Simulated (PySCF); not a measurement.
# Run report: SiH3Cl, geometry relaxation

- system: SiH3Cl
- method: PBE0/def2-TZVP, RKS, dispersion D4 (PySCF 2.14.0)

The atoms were displaced at random from an optimised geometry.

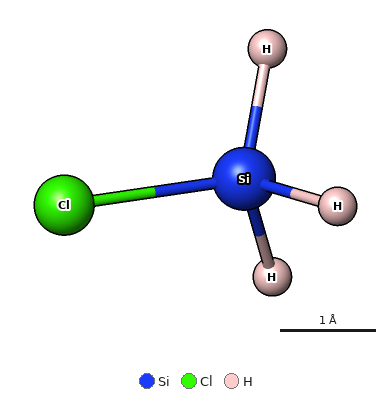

**Figure 1.** The structure as given in the input (ball-and-stick view, seen at a tilt).

**The input (calc.py)**
```python
# [SiH3]Cl
from pyscf import gto, dft
from pyscf.geomopt.geometric_solver import kernel as optimise

mol = gto.M(
    atom='input.xyz',
    verbose=3,
    max_memory=1860,
    spin=0,
    basis='def2-tzvp',
)

mf = dft.RKS(mol)
mf.xc = 'pbe0'
mf = mf.density_fit(auxbasis='def2-universal-jkfit')
mf.conv_tol = 1e-09
mf.grids.level = 4
mf.max_cycle = 100
mf.disp = 'd4'
converged, mol_eq = optimise(mf, maxsteps=100)
print('converged:', converged)
print(mol_eq.tostring())

mf.reset(mol_eq)
mol = mol_eq
mf.kernel()
e_final = mf.e_tot
print('Final energy', e_final)
```

**File input.xyz**
```
5

Si    -0.085348     0.010094     0.003001
Cl     1.833961    -0.510998     0.284271
H     -0.980202    -0.491200     1.070228
H     -0.546965    -0.573087    -1.369640
H     -0.253159     1.488765    -0.106832
```

Launch command:
```bash
OMP_NUM_THREADS=1 python calc.py
```

**What the program printed**
```
#|     Arguments passed to driver run_optimizer():      |#
customengine              <pyscf.geomopt.geometric_solver.PySCFEngine object>
maxiter                   100
----------------------------------------------------------
Custom engine selected.
Bonds will be generated from interatomic distances less than 1.20 times sum of covalent radii
15 internal coordinates being used (instead of 15 Cartesians)
Internal coordinate system (atoms numbered from 1):
Distance 1-2
Distance 1-3
Distance 1-4
Distance 1-5
Angle 2-1-3
Angle 2-1-4
Angle 2-1-5
Angle 3-1-4
Angle 3-1-5
Angle 4-1-5
Translation-X 1-5
Translation-Y 1-5
Translation-Z 1-5
Rotation-A 1-5
Rotation-B 1-5
Rotation-C 1-5
<class 'geometric.internal.Distance'> : 4
<class 'geometric.internal.Angle'> : 6
<class 'geometric.internal.TranslationX'> : 1
<class 'geometric.internal.TranslationY'> : 1
<class 'geometric.internal.TranslationZ'> : 1
<class 'geometric.internal.RotationA'> : 1
<class 'geometric.internal.RotationB'> : 1
<class 'geometric.internal.RotationC'> : 1
> ===== Optimization Info: ====
> Job type: Energy minimization
> Maximum number of optimization cycles: 100
> Initial / maximum trust radius (Angstrom): 0.100 / 0.300
> Convergence Criteria:
> Will converge when all 5 criteria are reached:
>  |Delta-E| < 1.00e-06
>  RMS-Grad  < 3.00e-04
>  Max-Grad  < 4.50e-04
>  RMS-Disp  < 1.20e-03
>  Max-Disp  < 1.80e-03
> === End Optimization Info ===

Geometry optimization cycle 1
Cartesian coordinates (Angstrom)
 Atom        New coordinates             dX        dY        dZ
  Si  -0.085348   0.010094   0.003001    0.000000  0.000000  0.000000
  Cl   1.833961  -0.510998   0.284271    0.000000  0.000000  0.000000
   H  -0.980202  -0.491200   1.070228    0.000000  0.000000  0.000000
   H  -0.546965  -0.573087  -1.369640    0.000000  0.000000  0.000000
   H  -0.253159   1.488765  -0.106832    0.000000  0.000000  0.000000

WARN: Mole.unit (angstrom) is changed to Bohr

converged SCF energy = -751.27758610058
--------------- DFRKS_Scanner gradients ---------------
         x                y                z
0 Si     0.0276718661    -0.0009613113     0.0302937004
1 Cl    -0.0136268305     0.0029898623    -0.0046364865
2 H    -0.0030158891     0.0018015892    -0.0019338980
3 H    -0.0069887711    -0.0066259388    -0.0209777188
4 H    -0.0040383454     0.0027945135    -0.0027492030
----------------------------------------------
cycle 1: E = -751.277586101  dE = -751.278  norm(grad) = 0.0498102
Step    0 : Gradient = 2.228e-02/4.104e-02 (rms/max) Energy = -751.2775861006
Hessian Eigenvalues: 5.00000e-02 5.00000e-02 5.00000e-02 ... 1.72094e-01 1.77629e-01 3.36255e-01

Geometry optimization cycle 2
Cartesian coordinates (Angstrom)
 Atom        New coordinates             dX        dY        dZ
  Si  -0.111605   0.011475  -0.038539   -0.026257  0.001381 -0.041540
  Cl   1.824417  -0.504199   0.296338   -0.009544  0.006799  0.012067
   H  -0.962285  -0.505652   1.057613    0.017917 -0.014452 -0.012615
   H  -0.546983  -0.564360  -1.327022   -0.000018  0.008727  0.042618
   H  -0.235364   1.486378  -0.107171    0.017795 -0.002387 -0.000339
converged SCF energy = -751.280746728571
--------------- DFRKS_Scanner gradients ---------------
         x                y                z
0 Si     0.0093646788    -0.0035539472     0.0016659246
1 Cl    -0.0069064679     0.0015981095    -0.0015856273
2 H    -0.0008633414     0.0006445886    -0.0006474272
3 H    -0.0001240233     0.0014991690     0.0013021196
4 H    -0.0014687298    -0.0001877792    -0.0007329822
----------------------------------------------
cycle 2: E = -751.280746729  dE = -0.00316063  norm(grad) = 0.0128117
Step    1 : Displace = 3.348e-02/4.918e-02 (rms/max) Trust = 1.000e-01 (=) Grad = 5.730e-03/1.015e-02 (rms/max) E (change) = -751.2807467286 (-3.161e-03) Quality = 1.122
Hessian Eigenvalues: 5.00000e-02 5.00000e-02 5.00000e-02 ... 1.75761e-01 1.77808e-01 3.16011e-01

Geometry optimization cycle 3
Cartesian coordinates (Angstrom)
 Atom        New coordinates             dX        dY        dZ
  Si  -0.123735   0.015191  -0.046204   -0.012130  0.003716 -0.007665
  Cl   1.824365  -0.500262   0.302022   -0.000052  0.003937  0.005684
   H  -0.956544  -0.510092   1.060692    0.005741 -0.004440  0.003079
   H  -0.550988  -0.573045  -1.333824   -0.004005 -0.008684 -0.006802
   H  -0.225045   1.491845  -0.101572    0.010319  0.005468  0.005600
converged SCF energy = -751.280978885829
--------------- DFRKS_Scanner gradients ---------------
         x                y                z
0 Si     0.0032520240    -0.0013015360    -0.0004841025
1 Cl    -0.0027525251     0.0006846424    -0.0003510010
2 H    -0.0001589437     0.0001067553     0.0001356108
3 H    -0.0000125538     0.0004990198     0.0006952199
4 H    -0.0003269488     0.0000116163     0.0000071487
----------------------------------------------
cycle 3: E = -751.280978886  dE = -0.000232157  norm(grad) = 0.00464403
Step    2 : Displace = 1.127e-02/1.479e-02 (rms/max) Trust = 1.414e-01 (+) Grad = 2.077e-03/3.536e-03 (rms/max) E (change) = -751.2809788858 (-2.322e-04) Quality = 1.271
Hessian Eigenvalues: 4.99998e-02 5.00000e-02 5.00000e-02 ... 1.73412e-01 1.78468e-01 2.59160e-01

Geometry optimization cycle 4
Cartesian coordinates (Angstrom)
 Atom        New coordinates             dX        dY        dZ
  Si  -0.128602   0.017001  -0.046097   -0.004867  0.001810  0.000107
  Cl   1.827070  -0.499655   0.301660    0.002706  0.000607 -0.000362
   H  -0.957464  -0.511585   1.061418   -0.000920 -0.001493  0.000726
   H  -0.551099  -0.575957  -1.335596   -0.000111 -0.002912 -0.001771
   H  -0.221939   1.493799  -0.100481    0.003106  0.001954  0.001091
converged SCF energy = -751.281008265405
--------------- DFRKS_Scanner gradients ---------------
         x                y                z
0 Si     0.0003438244    -0.0000603484    -0.0001017353
1 Cl    -0.0003828066     0.0001129379    -0.0000035367
2 H     0.0000343001    -0.0000127077     0.0000606069
3 H    -0.0000267429    -0.0000344078    -0.0000136384
4 H     0.0000322862    -0.0000050868     0.0000609793
----------------------------------------------
cycle 4: E = -751.281008265  dE = -2.93796e-05  norm(grad) = 0.000550816
Step    3 : Displace = 3.595e-03/5.179e-03 (rms/max) Trust = 2.000e-01 (+) Grad = 2.463e-04/3.991e-04 (rms/max) E (change) = -751.2810082654 (-2.938e-05) Quality = 1.083
Hessian Eigenvalues: 4.99977e-02 5.00000e-02 5.00000e-02 ... 1.74145e-01 1.78712e-01 2.33644e-01

Geometry optimization cycle 5
Cartesian coordinates (Angstrom)
 Atom        New coordinates             dX        dY        dZ
  Si  -0.128847   0.017095  -0.045628   -0.000245  0.000095  0.000469
  Cl   1.827931  -0.500012   0.301076    0.000860 -0.000356 -0.000584
   H  -0.958192  -0.511625   1.061322   -0.000728 -0.000041 -0.000097
   H  -0.550799  -0.575755  -1.335220    0.000301  0.000202  0.000376
   H  -0.222180   1.493876  -0.100806   -0.000241  0.000077 -0.000325
converged SCF energy = -751.281008879806
--------------- DFRKS_Scanner gradients ---------------
         x                y                z
0 Si     0.0000118526     0.0000009031    -0.0000322563
1 Cl    -0.0000300556     0.0000139554     0.0000040486
2 H     0.0000035687    -0.0000085219     0.0000055211
3 H     0.0000009288    -0.0000085794     0.0000134191
4 H     0.0000145838     0.0000025862     0.0000118338
----------------------------------------------
cycle 5: E = -751.28100888  dE = -6.144e-07  norm(grad) = 5.50096e-05
```

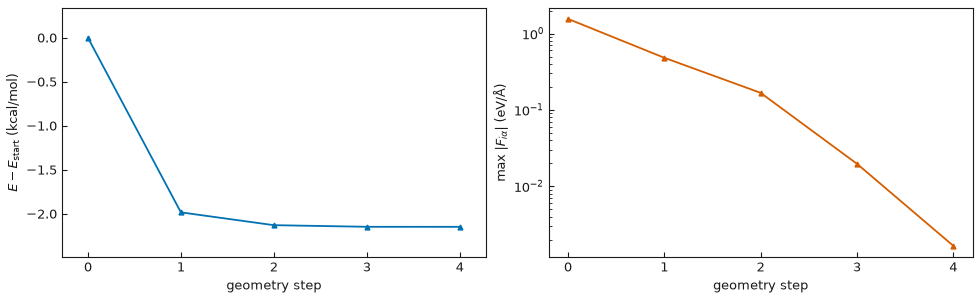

**Figure 2.** Progress of the relaxation, step by step (steps are counted from 0).

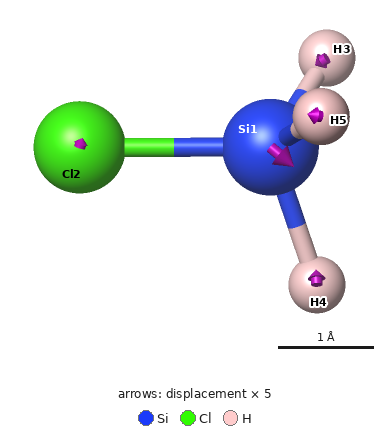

**Figure 3.** The starting structure with the displacements as pink arrows, magnified 5 times (ball-and-stick view, seen on its broad side). The two geometries are laid on each other by the best rigid fit. After 4 geometry steps the energy has fallen by 2.15 kcal/mol. Largest force component: 1.6 eV/Å at the start, 0.0017 eV/Å at the end. Si1 moves most after the best rigid fit: 0.066 Å. By element the largest moves are Si 0.066 Å, H 0.035 Å, Cl 0.021 Å. Among the contacts that change: Si1–H4 1.561 → 1.481 Å, Si1–Cl2 2.009 → 2.053 Å, Si1–H5 1.492 → 1.481 Å. Among the angles that change: H4–Si1–H5 105.8° → 110.4°, Cl2–Si1–H3 112.9° → 108.5°, Cl2–Si1–H5 112.0° → 108.5°. (Atoms are counted from 1 in the order of the input.)

```
Step    4 : Displace = 7.013e-04/1.039e-03 (rms/max) Trust = 2.828e-01 (+) Grad = 2.460e-05/3.438e-05 (rms/max) E (change) = -751.2810088798 (-6.144e-07) Quality = 1.114
Hessian Eigenvalues: 4.99977e-02 5.00000e-02 5.00000e-02 ... 1.74145e-01 1.78712e-01 2.33644e-01
Converged! =D

converged: True
Si         -0.12884740        0.01709540       -0.04562815
Cl          1.82793094       -0.50001181        0.30107618
H          -0.95819221       -0.51162531        1.06132157
H          -0.55079877       -0.57575461       -1.33521990
H          -0.22217952        1.49387621       -0.10080557
converged SCF energy = -751.281008879852
Final energy -751.2810088798519
```

**Trajectory as extended XYZ (Å, eV, eV/Å), 5 frames, from step=0 to step=4**
```
5
Properties=species:S:1:pos:R:3:forces:R:3 step=0 energy=-20443.30457
Si   -0.0853    0.0101    0.0030   -1.4229   0.0494  -1.5578
Cl    1.8340   -0.5110    0.2843    0.7007  -0.1537   0.2384
H    -0.9802   -0.4912    1.0702    0.1551  -0.0926   0.0994
H    -0.5470   -0.5731   -1.3696    0.3594   0.3407   1.0787
H    -0.2532    1.4888   -0.1068    0.2077  -0.1437   0.1414
5
Properties=species:S:1:pos:R:3:forces:R:3 step=1 energy=-20443.39058
Si   -0.1116    0.0115   -0.0385   -0.4816   0.1828  -0.0857
Cl    1.8244   -0.5042    0.2963    0.3551  -0.0822   0.0815
H    -0.9623   -0.5057    1.0576    0.0444  -0.0331   0.0333
H    -0.5470   -0.5644   -1.3270    0.0064  -0.0771  -0.0670
H    -0.2354    1.4864   -0.1072    0.0755   0.0097   0.0377
5
Properties=species:S:1:pos:R:3:forces:R:3 step=2 energy=-20443.39690
Si   -0.1237    0.0152   -0.0462   -0.1672   0.0669   0.0249
Cl    1.8244   -0.5003    0.3020    0.1415  -0.0352   0.0180
H    -0.9565   -0.5101    1.0607    0.0082  -0.0055  -0.0070
H    -0.5510   -0.5730   -1.3338    0.0006  -0.0257  -0.0357
H    -0.2250    1.4918   -0.1016    0.0168  -0.0006  -0.0004
5
Properties=species:S:1:pos:R:3:forces:R:3 step=3 energy=-20443.39770
Si   -0.1286    0.0170   -0.0461   -0.0177   0.0031   0.0052
Cl    1.8271   -0.4997    0.3017    0.0197  -0.0058   0.0002
H    -0.9575   -0.5116    1.0614   -0.0018   0.0007  -0.0031
H    -0.5511   -0.5760   -1.3356    0.0014   0.0018   0.0007
H    -0.2219    1.4938   -0.1005   -0.0017   0.0003  -0.0031
5
Properties=species:S:1:pos:R:3:forces:R:3 step=4 energy=-20443.39771
Si   -0.1288    0.0171   -0.0456   -0.0006   0.0000   0.0017
Cl    1.8279   -0.5000    0.3011    0.0015  -0.0007  -0.0002
H    -0.9582   -0.5116    1.0613   -0.0002   0.0004  -0.0003
H    -0.5508   -0.5758   -1.3352    0.0000   0.0004  -0.0007
H    -0.2222    1.4939   -0.1008   -0.0008  -0.0001  -0.0006
```

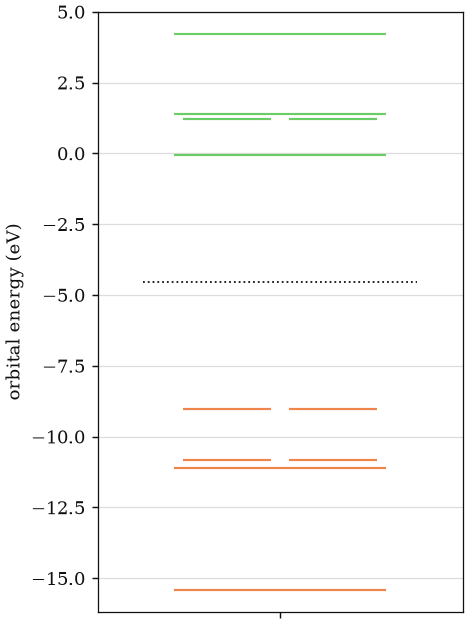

**Figure 4.** Orbital energies near the frontier; the dotted line parts filled from empty levels, and levels within 0.02 eV of each other stand side by side. Highest filled −9.03 eV, lowest empty −0.07 eV, 8.96 eV apart.

**Key numbers**

| quantity | value |
| --- | --- |
| outcome | converged |
| total energy | −751.281009 hartree |
| dispersion energy | −0.002290 hartree |
| basis functions | 92 |
| HOMO | −9.03 eV |
| LUMO | −0.08 eV |
| dipole moment | 1.26 D |
| hardware | 1 thread of Arm Neoverse V2, 24 GiB of memory available, shared host |
| wall time | 41 s |
| peak memory | 0.88 GiB |
